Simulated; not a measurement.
## Geometry relaxation, with input and output: Zn8S7Cl2 (part 3 of 3)

The same run, continued: Zn8S7Cl2 (Zn8S7 wurtzite off disc); RKS r2SCAN-D4/def2-SVP. The geometry: GFN1-xTB start.

Geometry of the input (Å):
```
S  -0.2878  -3.6120  -1.6725
Zn -0.4187  -3.4711  0.5129
Zn 0.7432  -1.7257  -1.8737
S  -0.6085  0.4826  -1.3786
S  0.5973  -1.5385  1.7585
Zn -0.5675  0.2109  1.2129
Zn -2.6485  1.1357  -1.8600
S  -4.4610  2.2295  -1.1888
S  -1.4015  2.3500  1.8744
Zn -3.2471  2.4784  0.5893
S  2.7469  -0.5268  -1.4225
Zn 2.6516  -0.9549  0.8592
Zn 1.8125  1.4904  -1.3966
S  1.9286  3.6182  -0.6980
Zn 0.2790  3.3150  0.6236
Cl -1.5043  -4.6982  1.9393
Cl 4.3860  -0.7835  2.1207
```

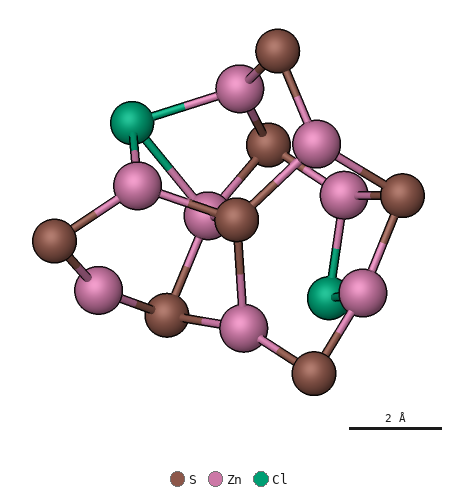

**Figure 1.** The geometry at step 34 of the log (ball-and-stick view, seen on its broad side).

### Trajectory as extended XYZ, continued
```
17
Properties=species:S:1:pos:R:3:forces:R:3 step=25 energy=-488177.88973
S    -0.3041   -3.3589   -2.0103   -0.0330   0.0462   0.0669
Zn   -0.4705   -2.8119    0.0958   -0.0055  -0.0361  -0.0301
Zn    0.8714   -1.4881   -1.9409    0.0098   0.1519   0.0135
S    -0.4734    0.3829   -1.1166    0.0083  -0.1738  -0.0121
S     0.7190   -1.9808    1.8887   -0.0019   0.0625  -0.1117
Zn   -0.6404   -0.2060    1.2712    0.0342  -0.0272  -0.0106
Zn   -2.7162   -0.0093   -0.9349    0.0380   0.0183   0.0115
S    -4.3576    1.4438   -0.6270   -0.0722   0.0269   0.0595
S    -1.0687    1.9465    2.0763    0.0384   0.0530   0.1024
Zn   -2.9698    1.9406    0.9442    0.0134  -0.0019  -0.1317
S     3.0155   -0.8235   -1.5231   -0.0446   0.0516   0.1750
Zn    2.4518   -1.1315    0.6853    0.1261   0.2005   0.0252
Zn    2.8354    1.3408   -0.6556   -0.1140   0.1708  -0.1038
S     1.9535    3.3732   -0.6877    0.1073  -0.1658  -0.0410
Zn    0.2230    2.3665    0.1572   -0.0003   0.0044  -0.0530
Cl   -2.6324   -1.7041    0.8137    0.0533  -0.0797   0.0228
Cl    3.5637    0.7197    1.5637   -0.1573  -0.3015   0.0170
17
Properties=species:S:1:pos:R:3:forces:R:3 step=27 energy=-488177.93369
S    -0.3331   -3.2434   -2.0837   -0.0215   0.0069   0.0152
Zn   -0.4650   -2.8407    0.0496   -0.0149   0.0202  -0.0100
Zn    0.8714   -1.3868   -1.9135   -0.0125   0.0045  -0.0248
S    -0.5241    0.4034   -1.0963   -0.0238  -0.1066  -0.0340
S     0.6982   -2.0183    1.8493    0.0240   0.0070   0.0316
Zn   -0.6205   -0.2053    1.2820    0.0195   0.0298   0.0139
Zn   -2.7665   -0.1066   -0.8692    0.0544   0.0178  -0.0202
S    -4.3713    1.3963   -0.5555   -0.0098  -0.0184  -0.0270
S    -0.9938    1.9821    2.0694   -0.0004  -0.0249  -0.0387
Zn   -2.8466    1.9690    0.8481    0.0048   0.0430   0.0685
S     3.0457   -0.8353   -1.4645   -0.0125   0.0022   0.0049
Zn    2.4487   -1.1143    0.7280   -0.0206  -0.0397  -0.0043
Zn    2.8381    1.3255   -0.6780   -0.0049   0.0501  -0.0117
S     1.9913    3.3406   -0.7944   -0.0099   0.0354  -0.0143
Zn    0.2602    2.3749    0.1147    0.0426   0.0134   0.0231
Cl   -2.6141   -1.7769    0.8520    0.0028  -0.0297  -0.0082
Cl    3.3813    0.7357    1.6622   -0.0171  -0.0111   0.0360
17
Properties=species:S:1:pos:R:3:forces:R:3 step=28 energy=-488177.93138 accepted=F
S    -0.3545   -3.2714   -2.0994    0.0851  -0.0087  -0.0428
Zn   -0.4757   -2.8451    0.0294   -0.0517   0.0044   0.0360
Zn    0.9128   -1.4579   -1.9552   -0.0248   0.0519   0.0305
S    -0.4863    0.3376   -1.1054    0.1232   0.0145   0.0138
S     0.6836   -2.0835    1.8627    0.0411   0.0004  -0.0106
Zn   -0.5838   -0.2429    1.2873   -0.0572   0.0495   0.0111
Zn   -2.7207   -0.0500   -0.8415   -0.0636  -0.0784  -0.0285
S    -4.3342    1.4310   -0.5150    0.0094   0.0705   0.0581
S    -0.9148    1.9519    2.0491   -0.0544   0.0128   0.0182
Zn   -2.8228    2.0002    0.9138    0.0081  -0.0315  -0.0156
S     3.0430   -0.7933   -1.4271    0.0229  -0.0732  -0.0341
Zn    2.3862   -1.1057    0.7394    0.0496   0.0240  -0.0047
Zn    2.8212    1.3873   -0.6772    0.0191  -0.0865  -0.0283
S     1.9636    3.3901   -0.8621    0.0568   0.0397  -0.0398
Zn    0.2995    2.3351    0.0645   -0.1341   0.0209   0.0663
Cl   -2.6138   -1.7835    0.8330    0.0127   0.0104  -0.0070
Cl    3.1966    0.8001    1.7037   -0.0423  -0.0209  -0.0225
17
Properties=species:S:1:pos:R:3:forces:R:3 step=30 energy=-488177.94540
S    -0.3238   -3.2721   -2.0930    0.0139   0.0076  -0.0025
Zn   -0.4801   -2.8370    0.0348   -0.0145  -0.0005   0.0037
Zn    0.9027   -1.4325   -1.9418   -0.0091   0.0029   0.0062
S    -0.4754    0.3600   -1.0848    0.0064  -0.0198   0.0002
S     0.6904   -2.0682    1.8583    0.0102   0.0021  -0.0029
Zn   -0.5876   -0.2235    1.3041    0.0022  -0.0005   0.0003
Zn   -2.7197   -0.0648   -0.8577   -0.0072  -0.0069  -0.0019
S    -4.3317    1.4259   -0.5344    0.0019   0.0189   0.0085
S    -0.9489    1.9652    2.0723   -0.0027   0.0121   0.0087
Zn   -2.8338    1.9887    0.9050   -0.0024  -0.0136  -0.0068
S     3.0558   -0.8225   -1.4523    0.0184  -0.0027   0.0056
Zn    2.4042   -1.1230    0.7202    0.0144   0.0160  -0.0046
Zn    2.8102    1.3549   -0.7051   -0.0027  -0.0278  -0.0098
S     1.9689    3.3713   -0.8519    0.0012   0.0103  -0.0172
Zn    0.2846    2.3648    0.1044    0.0016   0.0184   0.0285
Cl   -2.6104   -1.7734    0.8381   -0.0042  -0.0071  -0.0091
Cl    3.1947    0.7862    1.6839   -0.0271  -0.0094  -0.0069
17
Properties=species:S:1:pos:R:3:forces:R:3 step=31 energy=-488177.95047
S    -0.3127   -3.2759   -2.1014    0.0207   0.0033  -0.0064
Zn   -0.4896   -2.8419    0.0262   -0.0093   0.0024  -0.0058
Zn    0.9213   -1.4436   -1.9401   -0.0203  -0.0049   0.0051
S    -0.4533    0.3472   -1.0677    0.0203  -0.0128   0.0002
S     0.6905   -2.0980    1.8552   -0.0012  -0.0002  -0.0002
Zn   -0.5706   -0.2358    1.3219    0.0089   0.0089  -0.0091
Zn   -2.7019   -0.0483   -0.8507   -0.0176  -0.0065   0.0009
S    -4.3071    1.4495   -0.5232    0.0051   0.0129   0.0074
S    -0.9234    1.9563    2.0853   -0.0170   0.0113   0.0127
Zn   -2.8148    1.9930    0.9286    0.0116  -0.0121  -0.0097
S     3.0763   -0.8290   -1.4473    0.0143   0.0118   0.0291
Zn    2.3874   -1.1243    0.7148    0.0117   0.0405   0.0064
Zn    2.7923    1.3559   -0.7379   -0.0019  -0.0256  -0.0162
S     1.9581    3.3746   -0.8954   -0.0031   0.0041  -0.0194
Zn    0.3045    2.3638    0.1154    0.0069   0.0206   0.0379
Cl   -2.6127   -1.7753    0.8253    0.0033  -0.0086   0.0029
Cl    3.0559    0.8318    1.6908   -0.0323  -0.0452  -0.0358
17
Properties=species:S:1:pos:R:3:forces:R:3 step=33 energy=-488177.96615
S    -0.2710   -3.2870   -2.1232    0.0170  -0.0076  -0.0058
Zn   -0.5082   -2.8497    0.0022   -0.0159   0.0226  -0.0141
Zn    0.9628   -1.4630   -1.9321   -0.0418  -0.0065  -0.0021
S    -0.3847    0.3223   -0.9978    0.0189  -0.0249  -0.0210
S     0.6855   -2.1782    1.8557    0.0129   0.0095   0.0096
Zn   -0.5153   -0.2569    1.3854    0.0024   0.0273  -0.0274
Zn   -2.6510   -0.0156   -0.8331    0.0066   0.0026   0.0166
S    -4.2385    1.5053   -0.5178    0.0110  -0.0099  -0.0133
S    -0.8899    1.9388    2.1409   -0.0333   0.0202   0.0167
Zn   -2.7636    2.0104    0.9625    0.0158  -0.0055  -0.0029
S     3.1279   -0.8473   -1.4283    0.0027   0.0448   0.0378
Zn    2.3275   -1.1364    0.6943   -0.0033   0.0812   0.0203
Zn    2.7444    1.3587   -0.8617   -0.0285  -0.0150  -0.0544
S     1.9192    3.3805   -1.0088   -0.0312  -0.0462   0.0317
Zn    0.3861    2.3646    0.2062    0.0747   0.0307   0.0172
Cl   -2.6091   -1.7777    0.7987   -0.0012  -0.0269   0.0116
Cl    2.6777    0.9312    1.6568   -0.0069  -0.0964  -0.0207
17
Properties=species:S:1:pos:R:3:forces:R:3 step=34 energy=-488177.97005
S    -0.2446   -3.3052   -2.1291   -0.0066   0.0139   0.0032
Zn   -0.5243   -2.8341   -0.0118   -0.0098   0.0054   0.0103
Zn    0.9740   -1.4755   -1.9396   -0.0234  -0.0245   0.0016
S    -0.3273    0.3157   -0.9574   -0.0878  -0.0532  -0.0113
S     0.6776   -2.1983    1.8557    0.0184   0.0183   0.0028
Zn   -0.4957   -0.2460    1.4204    0.0178  -0.0014   0.0274
Zn   -2.6010   -0.0162   -0.8148    0.0053   0.0061   0.0021
S    -4.1859    1.5163   -0.5461    0.0215  -0.0167  -0.0042
S    -0.9025    1.9442    2.1924   -0.0371  -0.0235  -0.0471
Zn   -2.7403    2.0202    0.9634   -0.0074   0.0134  -0.0123
S     3.1470   -0.8577   -1.4322   -0.0048   0.0767   0.0320
Zn    2.2812   -1.1331    0.6648   -0.0113   0.0385   0.0186
Zn    2.7072    1.3544   -0.9585   -0.0284   0.0106  -0.1004
S     1.8935    3.3809   -1.0415   -0.0557  -0.0782   0.0766
Zn    0.4588    2.3565    0.3097    0.1116   0.0847  -0.0328
Cl   -2.6142   -1.7906    0.8032    0.0167   0.0106  -0.0393
Cl    2.4965    0.9684    1.6214    0.0807  -0.0809   0.0729
17
Properties=species:S:1:pos:R:3:forces:R:3 step=36 energy=-488177.94239 accepted=F
S    -0.2832   -3.3258   -2.1423    0.0489   0.0805   0.0300
Zn   -0.5388   -2.8209   -0.0269   -0.0420  -0.0676  -0.0160
Zn    0.9393   -1.4988   -1.9338   -0.0559  -0.0684  -0.0137
S    -0.3242    0.3075   -0.9256    0.0687  -0.0301   0.0686
S     0.6702   -2.2079    1.8438    0.0594   0.0130   0.0601
Zn   -0.4791   -0.2569    1.4730   -0.0418   0.0438  -0.1143
Zn   -2.5943   -0.0800   -0.7834   -0.1472   0.0777  -0.1150
S    -4.1588    1.5034   -0.5810    0.1440  -0.0981  -0.0074
S    -0.8715    1.9305    2.1815   -0.0563   0.1048   0.0702
Zn   -2.6443    2.0183    0.8528   -0.0432   0.1042   0.0458
S     3.0990   -0.8374   -1.4294   -0.0314   0.0861   0.0933
Zn    2.2443   -1.0151    0.7125    0.0308  -0.2354  -0.2356
Zn    2.5649    1.3545   -1.1075    0.1854  -0.0245  -0.1586
S     1.8950    3.4268   -1.0100    0.1644   0.0086  -0.1557
Zn    0.6153    2.3778    0.4122   -0.3846  -0.1342   0.3416
Cl   -2.6647   -1.8688    0.7499    0.0691  -0.0039   0.0465
Cl    2.5309    0.9928    1.7145    0.0317   0.1437   0.0601
17
Properties=species:S:1:pos:R:3:forces:R:3 step=37 energy=-488177.98608
S    -0.2713   -3.3218   -2.1185    0.0067  -0.0025  -0.0029
Zn   -0.5299   -2.8354   -0.0001    0.0073   0.0025   0.0106
Zn    0.9471   -1.4960   -1.9350   -0.0079   0.0015  -0.0013
S    -0.3203    0.3027   -0.9273   -0.0160   0.0098   0.0033
S     0.6915   -2.1905    1.8567   -0.0074  -0.0188   0.0078
Zn   -0.4964   -0.2502    1.4520   -0.0230  -0.0073  -0.0205
Zn   -2.5953   -0.0393   -0.8212    0.0052   0.0029  -0.0158
S    -4.1680    1.5107   -0.5919    0.0101  -0.0050  -0.0185
S    -0.9252    1.9343    2.2063    0.0130   0.0048  -0.0294
Zn   -2.7096    2.0375    0.8955    0.0116   0.0076   0.0242
S     3.1177   -0.8388   -1.4538    0.0111   0.0020  -0.0058
Zn    2.2667   -1.0821    0.6606    0.0085   0.0305   0.0005
Zn    2.6573    1.3634   -1.0616    0.0015   0.0097  -0.0199
S     1.8842    3.3976   -0.9966    0.0043  -0.0030  -0.0149
Zn    0.5362    2.3447    0.4041   -0.0149  -0.0054   0.0464
Cl   -2.6268   -1.8140    0.7765    0.0053   0.0013   0.0298
Cl    2.5421    0.9771    1.6544   -0.0156  -0.0308   0.0064
17
Properties=species:S:1:pos:R:3:forces:R:3 step=39 energy=-488177.98972
S    -0.2705   -3.3360   -2.1141   -0.0095   0.0023   0.0099
Zn   -0.5265   -2.8410    0.0045    0.0190  -0.0137   0.0064
Zn    0.9354   -1.5035   -1.9355    0.0057   0.0045   0.0042
S    -0.3058    0.3020   -0.9140   -0.0090  -0.0215  -0.0070
S     0.6950   -2.1945    1.8590    0.0066  -0.0131  -0.0180
Zn   -0.5103   -0.2629    1.4604   -0.0097  -0.0095   0.0009
Zn   -2.5792   -0.0469   -0.8235   -0.0056  -0.0032  -0.0142
S    -4.1315    1.5263   -0.6273    0.0039  -0.0079   0.0025
S    -0.9256    1.9210    2.2227   -0.0281   0.0140  -0.0163
Zn   -2.6805    2.0461    0.8726    0.0065   0.0102   0.0174
S     3.1070   -0.8300   -1.4654    0.0011   0.0042   0.0090
Zn    2.2473   -1.0527    0.6545    0.0023   0.0055  -0.0190
Zn    2.6151    1.3691   -1.1401   -0.0103   0.0174  -0.0008
S     1.8609    3.4023   -0.9940    0.0158  -0.0143  -0.0068
Zn    0.5836    2.3383    0.4697    0.0027  -0.0158   0.0256
Cl   -2.6253   -1.8201    0.7849    0.0020   0.0361   0.0023
Cl    2.5109    0.9824    1.6858    0.0067   0.0047   0.0039
17
Properties=species:S:1:pos:R:3:forces:R:3 step=40 energy=-488177.99178
S    -0.2782   -3.3448   -2.1079   -0.0100  -0.0075   0.0009
Zn   -0.5209   -2.8476    0.0114    0.0175  -0.0063  -0.0066
Zn    0.9318   -1.5142   -1.9362    0.0112  -0.0045   0.0023
S    -0.2996    0.2897   -0.9100   -0.0013   0.0233  -0.0044
S     0.7062   -2.1928    1.8542    0.0035   0.0010   0.0003
Zn   -0.5261   -0.2735    1.4639   -0.0143  -0.0141   0.0101
Zn   -2.5746   -0.0438   -0.8341    0.0051  -0.0007  -0.0123
S    -4.1230    1.5321   -0.6448    0.0051   0.0025   0.0064
S    -0.9375    1.9131    2.2287   -0.0048  -0.0046  -0.0102
Zn   -2.6746    2.0551    0.8585   -0.0049  -0.0048   0.0015
S     3.1025   -0.8244   -1.4776   -0.0055  -0.0009   0.0106
Zn    2.2421   -1.0279    0.6462    0.0014   0.0027  -0.0046
Zn    2.5963    1.3713   -1.1784   -0.0175   0.0157   0.0089
S     1.8530    3.4001   -0.9776   -0.0009   0.0017  -0.0100
Zn    0.6053    2.3241    0.5075    0.0273  -0.0094  -0.0015
Cl   -2.6214   -1.8063    0.7910    0.0006   0.0177   0.0141
Cl    2.5187    0.9899    1.7051   -0.0124  -0.0118  -0.0057
17
Properties=species:S:1:pos:R:3:forces:R:3 step=42 energy=-488177.99372
S    -0.2930   -3.3568   -2.1008   -0.0027  -0.0001   0.0010
Zn   -0.5031   -2.8609    0.0212   -0.0013   0.0037  -0.0006
Zn    0.9268   -1.5302   -1.9364    0.0027  -0.0017  -0.0001
S    -0.2837    0.2850   -0.9078    0.0069   0.0002  -0.0085
S     0.7196   -2.1922    1.8548   -0.0089  -0.0021  -0.0025
Zn   -0.5535   -0.2940    1.4677   -0.0033  -0.0006   0.0092
Zn   -2.5585   -0.0353   -0.8564    0.0123   0.0025  -0.0006
S    -4.1041    1.5419   -0.6704   -0.0047   0.0045   0.0011
S    -0.9457    1.8959    2.2343    0.0083  -0.0056   0.0098
Zn   -2.6623    2.0595    0.8425   -0.0040  -0.0076  -0.0079
S     3.0925   -0.8144   -1.4881   -0.0052  -0.0013  -0.0031
Zn    2.2289   -0.9980    0.6379    0.0048  -0.0013   0.0048
Zn    2.5501    1.3767   -1.2371   -0.0130  -0.0051   0.0094
S     1.8318    3.4024   -0.9679   -0.0032   0.0084   0.0061
Zn    0.6467    2.3100    0.5619    0.0189   0.0017  -0.0148
Cl   -2.6106   -1.7801    0.8043    0.0053  -0.0039   0.0037
Cl    2.5181    0.9905    1.7404   -0.0127   0.0084  -0.0071
```

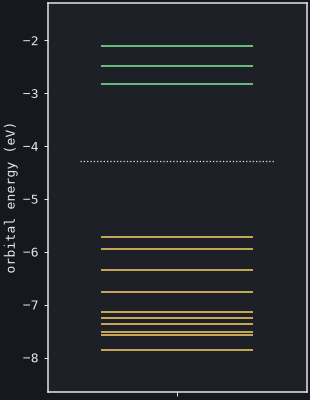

**Figure 2.** Orbital energies near the frontier; the dotted line parts filled from empty levels, and levels within 0.02 eV of each other stand side by side. Highest filled −5.72 eV, lowest empty −2.83 eV, 2.89 eV apart.

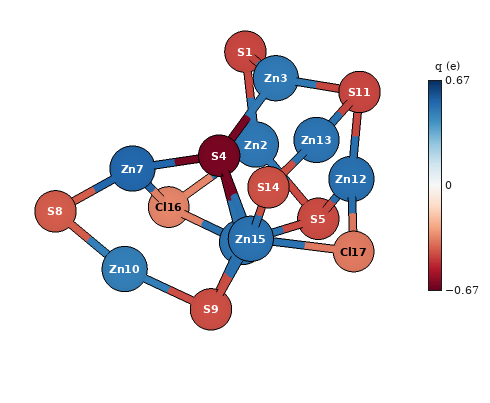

**Figure 3.** Mulliken charges, as the colour of each atom (ball-and-stick view, seen at a tilt; atoms are numbered from 1 in the order of the input). By element: S −0.64 to −0.40, Zn +0.46 to +0.52 and Cl −0.35 to −0.33 e.

### Results in brief

| quantity | value |
| --- | --- |
| outcome | converged |
| total energy | −488177.9938 eV |
| mean-field energy | −488177.4756 eV |
| dispersion energy | −0.5181 eV |
| HOMO | −5.72 eV |
| LUMO | −2.83 eV |
| largest force (length of the vector) at the end | 0.024 eV/Å |
| dipole moment | 1.29 D |
| hardware | 2 CPU threads and a GPU, shared host |
| wall time | 3.5 min (CPU time 4.9 min) |
| peak memory | 1 GiB |

Hardware used: one NVIDIA H100 GPU, with 2 threads of AMD EPYC 7R13. The machine and GPU were shared, and the program was a development build.
